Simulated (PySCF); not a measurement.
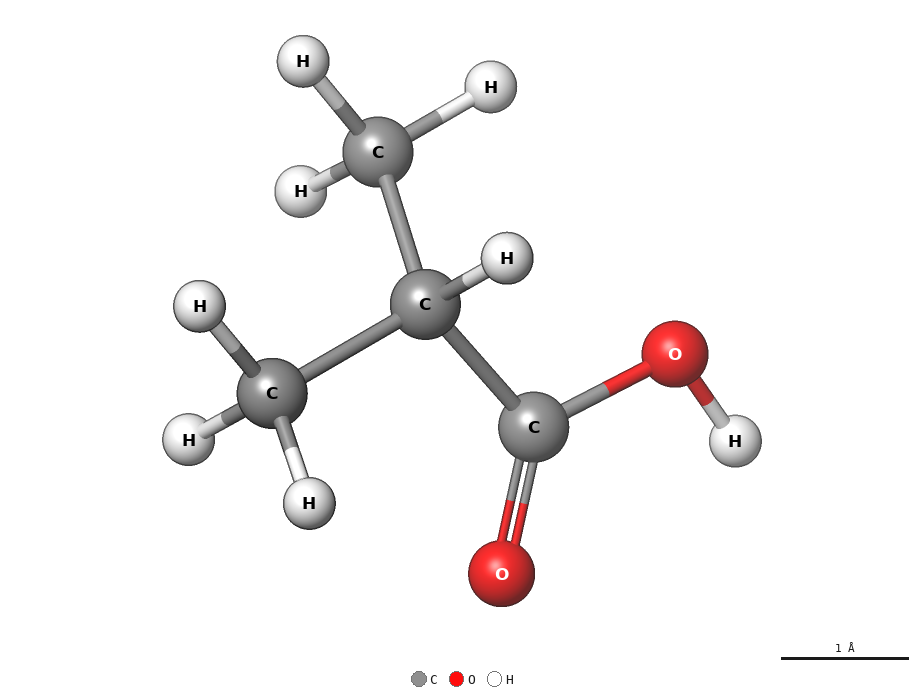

Rendered structure (ball-and-stick style).

The geometry was computed by an optimisation with PBE0-D3(BJ)/def2-SVP. No frequency run is at hand to confirm it as a minimum.

Describe the molecule.

It has 14 atoms: 4 carbon, 8 hydrogen and 2 oxygen (C4H8O2). As SMILES it reads `CC(C)C(=O)O`. It has no ring. Among its groups: carboxylic acid. The point group is C1. Coordination: 3 C tetrahedral; 1 C trigonal planar; 1 O bent.

The PBE0-D3(BJ)/def2-SVP geometry optimisation behind this (14 atoms in its input) took 27 s of wall time on one thread (processor not recorded).
